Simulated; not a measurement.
# Single-point calculation of BeGe2O3

System: BeGe2O3 (Cmmm, 6 atoms in the cell).
Method: DFT, r2SCAN+rVV10, plane waves, PAW, no spin polarisation.

The structure was built on a prototype by a generator; it need not be a known phase. The geometry comes from this level: r2scan-rvv10. Figures and captions count atoms from 1; the log counts them from 0 in places.

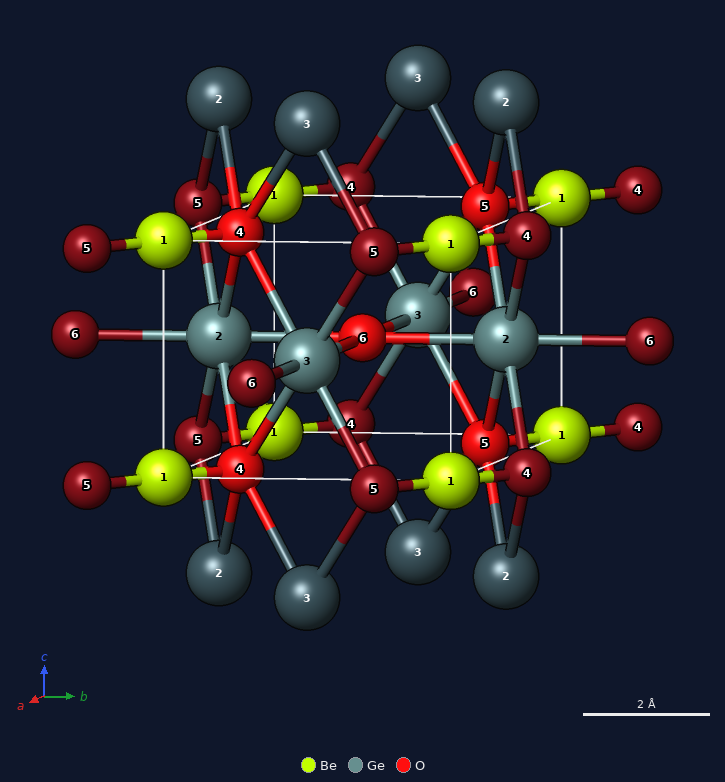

Fig. 1: The structure (ball-and-stick view of the cell of the calculation, seen slightly off an axis; neighbours outside the cell are drawn fainter; atoms are numbered from 1 in the order of the input). An atom can appear more than once, as a periodic image. Near neighbours in the periodic cell (some may lie outside the picture): Be has 2 O at 1.43 Å; Ge has 6 O at 2.29 to 2.37 Å; O has 1 Be at 1.43 Å and 4 Ge at 2.37 Å; O has 4 Ge at 2.29 Å.

Input file:
```yaml
crystal:
  lattice:
    - [2.6687321924, -3.7244600127, 0.0]
    - [2.6687321924, 3.7244600127, 0.0]
    - [0.0, 0.0, 3.8301719037]
  atoms:
    - { symbol: Be, position: [0.0, 0.0, 0.0] }
    - { symbol: Ge, position: [0.5, 0.0, 0.5] }
    - { symbol: Ge, position: [0.0, 0.5, 0.5] }
    - { symbol: O, position: [0.8080126456, 0.1919873544, 0.0] }
    - { symbol: O, position: [0.1919873544, 0.8080126456, 0.0] }
    - { symbol: O, position: [0.5, 0.5, 0.5] }
kpoints:
  mp_grid: { grid: [6, 6, 8] }
  band_path:
    path:
      - [0.0, 0.0, 0.0]
      - [-0.5, 0.5, 0.0]
      - [-0.3783581254, 0.6216418746, 0.0]
      - [0.3783581254, 0.3783581254, 0.0]
      - [0.0, 0.0, 0.5]
      - [0.3783581254, 0.3783581254, 0.5]
      - [-0.3783581254, 0.6216418746, 0.5]
      - [-0.5, 0.5, 0.5]
      - [0.0, 0.5, 0.0]
    npoints: 1
hamiltonian:
  xc: r2scan
  dispersion: rvv10
scf:
  occupations: { method: fermi_dirac, width: 0.03 }
  n_extra_bands: 5
output:
  forces: true
  stress: true
  eigenvalues: true
  write_density: true
  write_potential: true
  elf: true
  volumetric_format: npy
```

Launched with:
```bash
dft run input.yaml --threads 2 --pin off --max-ram 2211MiB --backend cpu --events-out ev --progress --plain --runs-dir out
```

What the program printed:
```
scf.n_extra_bands = 5 over 24 filled bands (N_el = 48.0): the run solves 29 bands
Engine: dft, x86_64-unknown-linux-gnu
Pseudopotentials: kind: paw
Pseudopotential: Be, paw, valence charge 2, recommended cutoff 500 eV (meta_gga), Be.paw
Pseudopotential: Ge, paw, valence charge 14, recommended cutoff 500 eV (meta_gga), Ge.paw
Pseudopotential: O, paw, valence charge 6, recommended cutoff 500 eV (meta_gga), O.paw
Functional definition: r2SCAN+rVV10
  parameter k0 = 0.174
  parameter k1 = 0.065
  parameter a1 = 4.9479
  exchange = r2scan_x(k0 = k0, k1 = k1, a1 = a1)
  correlation = r2scan_c + rvv10(11.95, 0.0093)
Crystal: 6 atoms, lattice volume = 76.141 Å³
Basis set: ecut = 500 eV, 1909 PW (Γ), exchange–correlation on 160×160×128 points (64 copies of the dense FFT grid, shifted against one another)
Bands: 29, of which v1, the nominal top of the filled ones, is band 24 counted from 1 (23 counted from 0)
Symmetry: 8 space group operations
Space group: Cmmm (ITA 65), of the structure as read, at distance tolerance 4.2e-5 Å
k-points: 65 of 288
Non-local potential: Be, projectors of the file, l = 0: 2, l = 1: 2, l = 2: 1
Non-local potential: Ge, projectors of the file, l = 0: 2, l = 1: 2, l = 2: 3, l = 3: 1
Non-local potential: O, projectors of the file, l = 0: 2, l = 1: 2, l = 2: 1
PAW form: soft (Blöchl's): semilocal exchange-correlation on the pseudo side does not see the compensation charge
rVV10 density: all electrons in the spheres
PAW frozen core: Be, regenerated for the run's functional (the file was generated under x = pbe(κ = 0.804, μ = 0.2195149727645171), c = pbe(β = 0.06672455060314922))
PAW frozen core: Ge, regenerated for the run's functional (the file was generated under x = pbe(κ = 0.804, μ = 0.2195149727645171), c = pbe(β = 0.06672455060314922))
PAW frozen core: O, regenerated for the run's functional (the file was generated under x = pbe(κ = 0.804, μ = 0.2195149727645171), c = pbe(β = 0.06672455060314922))
PAW one-centre angular grid: Be, 302 points (default); XC on 255 of its mesh's 2635 points in the sphere
PAW one-centre angular grid: Ge, 590 points (default); XC on 160 Gauss nodes
PAW one-centre angular grid: O, 302 points (default); XC on 160 Gauss nodes
Initial density: superposition of atomic densities (neutral atoms: chi_scale 0, normalization atom), corrected by the library's trained network
Initial wavefunctions: pseudopotential atomic-orbital guess
Functional: x = r2scan, c = r2scan + rvv10(b = 11.95, C = 0.0093); τ floored in thin density (d = 2e-4 eV/Å³)
SCF iter   1: F=—  HF=-10398.423965 eV  |F-HF|=—  |Δ(HF+E_count)|=         —  Δρ=8.85e-3  dr2=6.11e-2  dr2_τ=1.88e-1  ethr=1.77e-3  ⟨swp⟩=6.2  Hψ=8115  notcnv=0
preconditioner: auto → LDOS  [metal: Δε(μ)=0.019 eV  Ē_g=19.236 eV  σ=0.030 eV  W_gap=0.15  n_scr=22 (ndim 8)  ℏωp=29.5 eV  f_vac=0.050  D(μ)=1.94/eV (n_scr^D=8)  β→1.0]
SCF iter   2: F=—  HF=-10398.542447 eV  |F-HF|=—  |Δ(HF+E_count)|=   1.18e-1  Δρ=5.13e-3  dr2=2.13e-2  dr2_τ=6.82e-4  ethr=1.27e-4  ⟨swp⟩=2.3  Hψ=4273  notcnv=0  defer=40
SCF iter   3: F=—  HF=-10398.531292 eV  |F-HF|=—  |Δ(HF+E_count)|=   1.12e-2  Δρ=2.15e-3  dr2=2.20e-3  dr2_τ=3.75e-4  ethr=4.45e-5  ⟨swp⟩=2.0  Hψ=3692  notcnv=0  defer=40
SCF iter   4: F=—  HF=-10398.530500 eV  |F-HF|=—  |Δ(HF+E_count)|=   7.92e-4  Δρ=5.34e-4  dr2=2.06e-4  dr2_τ=1.46e-5  ethr=4.59e-6  ⟨swp⟩=2.0  Hψ=3299  notcnv=0  defer=40
SCF iter   5: F=—  HF=-10398.530482 eV  |F-HF|=—  |Δ(HF+E_count)|=   1.84e-5  Δρ=1.59e-4  dr2=1.25e-5  dr2_τ=2.30e-6  ethr=4.29e-7  ⟨swp⟩=2.0  Hψ=2387  notcnv=0  defer=40
SCF iter   6: F=—  HF=-10398.530481 eV  |F-HF|=—  |Δ(HF+E_count)|=   2.64e-7  Δρ=3.32e-5  dr2=7.51e-7  dr2_τ=1.16e-7  ethr=2.61e-8  ⟨swp⟩=2.4  Hψ=3069  notcnv=0  defer=40
SCF iter   7: F=-10398.530481 eV  HF=-10398.530481 eV  |F-HF|=1.36e-8  |Δ(HF+E_count)|=   7.21e-8  Δρ=7.11e-6  dr2=3.37e-8  dr2_τ=7.02e-9  ethr=2.08e-10  ⟨swp⟩=11.9  Hψ=13797  notcnv=0
SCF 1 converged in 7 iterations: F = -10398.530481 eV  dr2 = 3.37e-8
  greatest PAW one-centre occupation: 0.998 electrons in one spin orbital (limit 2), on the Ge atom at site 2 (counted from 0), in its partial waves of l = 2
NSCF: frozen V_eff on 9 k-points
SCF converged after 7 iterations
Free energy (F): -10398.530481 eV
Harris-Foulkes:  -10398.530481 eV  (|F-HF|=1.36e-8)
Internal energy: -10398.527285 eV  (E = F + TS)
E sigma→0 (E₀):  -10398.528883 eV
Entropy (-TS):   -0.003196 eV (-0.533 meV/atom)
Fermi energy:    7.643725 eV
--- Per-component energies (eV) ---
  E_band       = -373.474586
  E_kinetic    = 763.557297
  E_local      = -5904.249830  (includes V_loc(G=0)·N_el)
  E_nonlocal   = 977.789358
  E_hartree    = 2485.735164
  E_xc         = -371.610279
  E_vxc        = -471.999792  (∫ρ·V_xc dr)
  E_paw        = -4596.314377  (= ΣΔE_a)
  E_vpaw       = -739.869086  (= ΣTr[D̂ρ^β])
  E_aug_tail   = 0.002298  (compensation charges beyond the density's cutoff)
  E_vtau       = 29.826952  (kinetic-family band-sum trace: ∫τ·v_τ [+ j·A + Jᵃ·Aᵃ] dr)
  E_ewald      = -3751.157535
  E_core_change = -2.279381  (= ΣΔE_core)
  E_smearing   = -0.003196  (= −TS)
  E_closure    = -0.000000  (closes the sum)
  Σ components = -10398.530481   (vs F -10398.530481, Δ=0.00e0)
--- Forces (eV/Å), atoms counted from 1 ---
  atom   1  Be     0.00000000     0.00000000     0.00000000
  atom   2  Ge     0.00000000    -0.00000000     0.00000000
  atom   3  Ge     0.00000000     0.00000000     0.00000000
  atom   4  O      0.00000000     0.00146555     0.00000000
  atom   5  O      0.00000000    -0.00146555    -0.00000000
  atom   6  O      0.00000000     0.00000000     0.00000000
  max |Σ_I F_I| component: 2.17e-19 eV/Å
--- Stress (GPa, compression-positive) ---
        0.019422      -0.000000      -0.000000
       -0.000000      -0.251736       0.000000
       -0.000000       0.000000       0.031030
  P = ⅓ Tr σ = -0.0671 GPa (-0.671 kbar)
--- Band table (eV; the first three rows and the last of 65) ---
  k-point 0: bands = ["-18.2111", "-18.1333", "-18.1259", "-18.0860", "-18.0651", "-18.0635", "-18.0609", "-18.0299", "-17.9882", "-17.9425", "-13.2081", "-12.6206", "-10.8346", "-0.1369", "-0.0135", "0.9957", "1.1008", "2.4683", "2.5164", "3.3634", "3.5069", "4.2820", "5.6837", "6.6656", "6.9922", "11.8830", "12.0994", "12.1808", "14.2826"]
  k-point 1: bands = ["-18.2107", "-18.1392", "-18.1242", "-18.0845", "-18.0640", "-18.0637", "-18.0615", "-18.0303", "-17.9881", "-17.9424", "-13.1659", "-12.5929", "-10.8607", "-0.9572", "0.1233", "0.9898", "1.8029", "2.5438", "2.8364", "2.8395", "3.6260", "4.2533", "5.6263", "6.0710", "7.5845", "11.8304", "12.1085", "12.4662", "13.6848"]
  k-point 2: bands = ["-18.2096", "-18.1535", "-18.1204", "-18.0806", "-18.0652", "-18.0628", "-18.0603", "-18.0312", "-17.9879", "-17.9420", "-13.0567", "-12.5253", "-10.9313", "-1.9426", "0.5278", "0.8716", "2.1641", "2.3524", "2.7500", "3.4727", "3.9457", "4.1603", "4.8392", "5.5858", "8.8304", "11.1182", "12.1425", "12.5657", "13.5944"]
  k-point 64: bands = ["-18.2071", "-18.1737", "-18.0874", "-18.0710", "-18.0627", "-18.0620", "-18.0571", "-18.0320", "-17.9918", "-17.9482", "-13.0155", "-12.2496", "-10.9655", "-3.5297", "0.0465", "0.6868", "1.0404", "1.9688", "2.1918", "4.3556", "4.7754", "5.4859", "7.1805", "7.9004", "8.4342", "9.6241", "10.8481", "11.9986", "13.7205"]
```

File bands.tsv:
```
# k_distance	band_0	band_1	band_2	band_3	band_4	band_5	band_6	band_7	band_8	band_9	band_10	band_11	band_12	band_13	band_14	band_15	band_16	band_17	band_18	band_19	band_20	band_21	band_22	band_23	band_24	band_25	band_26	band_27	band_28
# fermi_ev = 7.643725
# lock_threshold_ev = 1e-6
# [0, 0, 0] at k_distance = 0.000000
# [-0.5, 0.5, 0] at k_distance = 0.843503
# [-0.3783581254, 0.6216418746, 0] at k_distance = 1.129893
# [0.3783581254, 0.3783581254, 0] at k_distance = 2.167584
# [0, 0, 0.5] at k_distance = 3.378485
# [0.3783581254, 0.3783581254, 0.5] at k_distance = 4.269280
# [-0.3783581254, 0.6216418746, 0.5] at k_distance = 5.306971
# [-0.5, 0.5, 0.5] at k_distance = 5.593361
# [0, 0.5, 0] at k_distance = 6.687473
# levels_relative_to = fermi_ev
# free_energy_ev = -10398.530481
# largest_residual_norms_ev = 5.136e-4 4.572e-4 4.753e-4 4.331e-4 4.068e-4 3.995e-4 4.128e-4 4.203e-4 4.457e-4 3.923e-4 3.860e-4 3.932e-4 4.672e-4 1.491e-3 6.424e-4 1.532e-3 1.215e-3 1.149e-3 1.664e-3 1.147e-3 1.316e-3 1.773e-3 1.403e-3 1.294e-3 8.950e-4 1.414e-3 1.890e-3 1.065e-3 5.503e-4
0.000000	-25.854862	-25.777025	-25.769620	-25.729731	-25.708865	-25.707193	-25.704660	-25.673636	-25.631899	-25.586206	-20.851852	-20.264360	-18.478319	-7.780615	-7.657191	-6.648049	-6.542891	-5.175391	-5.127326	-4.280314	-4.136801	-3.361774	-1.960054	-0.978085	-0.651532	4.239232	4.455633	4.537042	6.638920
0.843503	-25.853516	-25.777974	-25.735984	-25.721127	-25.715608	-25.710896	-25.702309	-25.673252	-25.635932	-25.593555	-20.823610	-20.117826	-18.645991	-9.445810	-8.865535	-5.818006	-5.752434	-4.966632	-4.763623	-3.632854	-3.129456	-2.705527	-2.174997	-1.156898	0.762098	1.984187	3.513357	4.344141	6.441142
1.129893	-25.820584	-25.764779	-25.722213	-25.722113	-25.714587	-25.708880	-25.706491	-25.684345	-25.653630	-25.626494	-20.750403	-20.221177	-18.634054	-9.315661	-8.678209	-5.850985	-5.638026	-5.221964	-4.762020	-4.099225	-3.375943	-2.182930	-2.071558	-1.544965	0.417176	3.115473	4.045953	4.748135	6.165411
2.167584	-25.820584	-25.764779	-25.722213	-25.722113	-25.714587	-25.708880	-25.706491	-25.684345	-25.653630	-25.626494	-20.750403	-20.221177	-18.634054	-9.315661	-8.678209	-5.850985	-5.638026	-5.221964	-4.762020	-4.099225	-3.375943	-2.182930	-2.071558	-1.544965	0.417176	3.115473	4.045953	4.748135	6.165411
3.378485	-25.851989	-25.817130	-25.759772	-25.717726	-25.710606	-25.708424	-25.699257	-25.676177	-25.631376	-25.585246	-20.522746	-20.071496	-18.698975	-10.461994	-7.189582	-5.933971	-5.335029	-5.197963	-4.839342	-4.658012	-4.475393	-3.740683	-2.864262	-1.104378	2.759799	2.858130	3.154911	4.638875	5.488430
4.269280	-25.816820	-25.800082	-25.717719	-25.714231	-25.712269	-25.711079	-25.697339	-25.688292	-25.652799	-25.625373	-20.580927	-19.985347	-18.614141	-10.879722	-8.870641	-6.547322	-5.537713	-5.321931	-5.317501	-3.502219	-3.237761	-2.211130	-1.647878	0.404013	1.333036	2.605553	3.717111	4.538662	5.095406
5.306971	-25.816820	-25.800082	-25.717719	-25.714231	-25.712269	-25.711079	-25.697339	-25.688292	-25.652799	-25.625373	-20.580927	-19.985347	-18.614141	-10.879722	-8.870641	-6.547322	-5.537713	-5.321931	-5.317501	-3.502219	-3.237761	-2.211130	-1.647878	0.404013	1.333036	2.605553	3.717111	4.538662	5.095406
5.593361	-25.850803	-25.817424	-25.731164	-25.714706	-25.706460	-25.705694	-25.700799	-25.675695	-25.635510	-25.591944	-20.659274	-19.893337	-18.609270	-11.173398	-7.597210	-6.956910	-6.603277	-5.674961	-5.451878	-3.288097	-2.868297	-2.157783	-0.463219	0.256645	0.790443	1.980334	3.204418	4.354880	6.076758
6.687473	-25.750862	-25.748139	-25.731367	-25.730983	-25.701143	-25.700650	-25.700637	-25.693402	-25.689716	-25.686447	-20.607051	-20.430857	-18.590035	-9.035670	-7.939146	-6.132197	-5.754689	-5.235475	-4.848696	-4.262213	-3.892539	-3.637058	-2.061543	-0.967087	2.134094	3.087567	4.069495	5.208117	5.459548
```

File rho_z.tsv:
```
# z_ang	rho[e/angstrom^3]
# format = dft-planar-average/11
# lattice	2.668732192	-3.724460013	0.000000000
# lattice	2.668732192	3.724460013	0.000000000
# lattice	0.000000000	0.000000000	3.830171904
# sites	6
# site	4	0.000000000	0.000000000	0.000000000
# site	32	1.334366096	-1.862230006	1.915085952
# site	32	1.334366096	1.862230006	1.915085952
# site	8	2.668732192	-2.294361564	0.000000000
# site	8	2.668732192	2.294361564	0.000000000
# site	8	2.668732192	0.000000000	1.915085952
0.000000	7.492802e-1
0.119693	7.113995e-1
0.239386	6.107717e-1
0.359079	4.795544e-1
0.478771	3.538860e-1
0.598464	2.595012e-1
0.718157	2.023340e-1
0.837850	1.760256e-1
0.957543	1.755627e-1
1.077236	2.006231e-1
1.196929	2.574143e-1
1.316622	3.615749e-1
1.436314	5.516074e-1
1.556007	8.920026e-1
1.675700	1.411236e0
1.795393	1.962617e0
1.915086	2.211693e0
2.034779	1.962617e0
2.154472	1.411236e0
2.274165	8.920026e-1
2.393857	5.516074e-1
2.513550	3.615749e-1
2.633243	2.574143e-1
2.752936	2.006231e-1
2.872629	1.755627e-1
2.992322	1.760256e-1
3.112015	2.023340e-1
3.231708	2.595012e-1
3.351400	3.538860e-1
3.471093	4.795544e-1
3.590786	6.107717e-1
3.710479	7.113995e-1
```

File v_z.tsv:
```
# z_ang	v_es[eV]	v_tot[eV]
# format = dft-planar-average/11
# xc	r2scan
# density_cutoff_ev	2500
# datasets	Be=:simpson_from_first_knot:soft:shift=0	Ge=:simpson_from_first_knot:soft:shift=0	O=:simpson_from_first_knot:soft:shift=0
# lattice	2.668732192	-3.724460013	0.000000000
# lattice	2.668732192	3.724460013	0.000000000
# lattice	0.000000000	0.000000000	3.830171904
# sites	6
# site	4	0.000000000	0.000000000	0.000000000
# site	32	1.334366096	-1.862230006	1.915085952
# site	32	1.334366096	1.862230006	1.915085952
# site	8	2.668732192	-2.294361564	0.000000000
# site	8	2.668732192	2.294361564	0.000000000
# site	8	2.668732192	0.000000000	1.915085952
0.000000	2.014107e0	-9.079826e0
0.119693	2.377095e0	-8.695397e0
0.239386	3.379075e0	-7.402084e0
0.359079	4.796008e0	-5.498971e0
0.478771	6.387205e0	-3.320850e0
0.598464	7.913361e0	-1.217490e0
0.718157	8.751883e0	3.088867e-2
0.837850	8.626168e0	9.598083e-2
0.957543	7.971689e0	-7.494585e-1
1.077236	6.798481e0	-2.403999e0
1.196929	5.141981e0	-4.810902e0
1.316622	3.073161e0	-7.725996e0
1.436314	8.935414e-1	-1.070567e1
1.556007	-1.075900e0	-1.348503e1
1.675700	-2.701703e0	-1.568576e1
1.795393	-3.797793e0	-1.705670e1
1.915086	-4.186508e0	-1.755394e1
2.034779	-3.797793e0	-1.705670e1
2.154472	-2.701703e0	-1.568576e1
2.274165	-1.075900e0	-1.348503e1
2.393857	8.935414e-1	-1.070567e1
2.513550	3.073161e0	-7.725996e0
2.633243	5.141981e0	-4.810902e0
2.752936	6.798481e0	-2.403999e0
2.872629	7.971689e0	-7.494585e-1
2.992322	8.626168e0	9.598083e-2
3.112015	8.751883e0	3.088867e-2
3.231708	7.913361e0	-1.217490e0
3.351400	6.387205e0	-3.320850e0
3.471093	4.796008e0	-5.498971e0
3.590786	3.379075e0	-7.402084e0
3.710479	2.377095e0	-8.695397e0
```

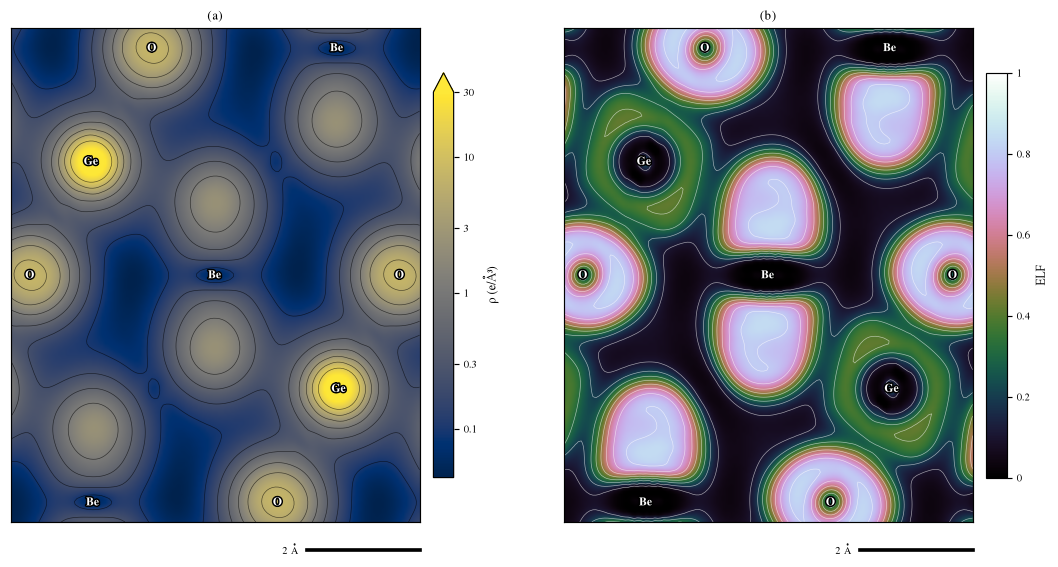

Fig. 2: (a) valence charge density (pseudo); (b) electron localisation function on the (111) plane of the conventional cell. Atoms in the plane: Be, Ge and O. Ge–O (2.29 Å): the density is about 0.36 e/Å³ at the midpoint; the ELF peaks at about 0.80 in the valence shell of O, 0.6 Å from its nucleus, and drops to about 0.25 between the two atoms. Away from the nuclei the density in this plane falls to 0.04 e/Å³ at its lowest. The fields are those of the smooth PAW valence density.

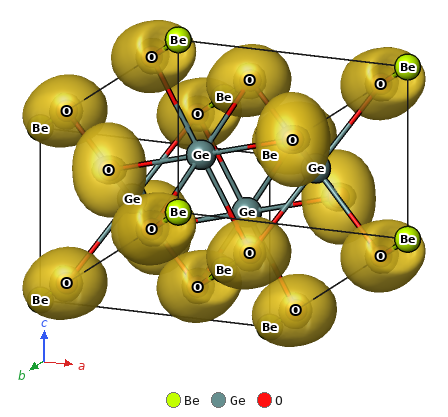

Fig. 3: Isosurface of the electron localisation function at 0.7 (yellow), seen at an oblique angle. Core shells and regions of very low density are left out. Sticks mark near contacts. The outline is the cell set on symmetry axes. Along the contacts the grid gives the following. Be–O (1.43 Å): the ELF is about 0.85 at the midpoint. Ge–O (2.29 Å): the ELF peaks at about 0.80 in the valence shell of O, 0.6 Å from its nucleus, and drops to about 0.25 between the two atoms.

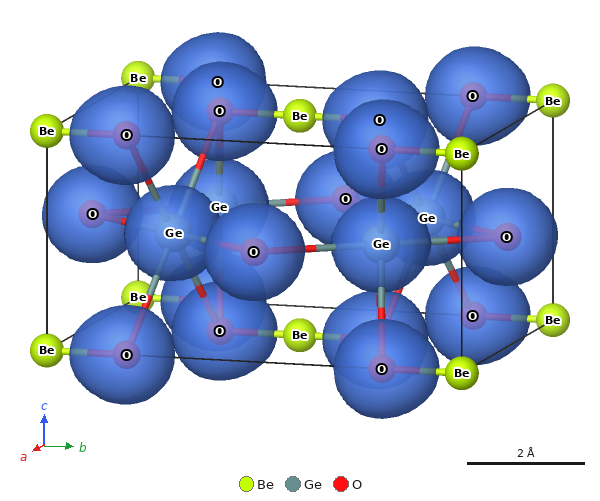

Fig. 4: Isosurface of the valence electron density at 0.6 e/Å³ (blue), seen slightly off an axis. Sticks mark near contacts. The outline is the cell set on symmetry axes. At this value the density breaks into separate islands; it holds about 75 % of the electrons treated as valence (semicore included). It is pinched off along the Ge–O (2.29 Å) and Ge–O (2.37 Å) contacts. On the grid the lowest density along these lines, outside the cores, is 1.3 e/Å³ (Be–O, 1.43 Å), 0.35 e/Å³ (Ge–O, 2.29 Å) and 0.3 e/Å³ (Ge–O, 2.37 Å).

Results in brief:

| quantity | value |
| --- | --- |
| outcome | converged |
| space group (tolerance 0.01 Å) | Cmmm (65) |
| electrons treated | 48 |
| free energy | −10398.5305 eV |
| Fermi energy | 7.644 eV |
| band gap | none (metallic) |
| pressure | −0.07 GPa |
| largest force (length of the vector) | 0.001 eV/Å |
| hardware | 2 threads of Intel Xeon (Granite Rapids), 32 GiB of memory available, shared host |
| wall time | 9.2 s (CPU time 18 s) |
| peak memory | 0.74 GiB |
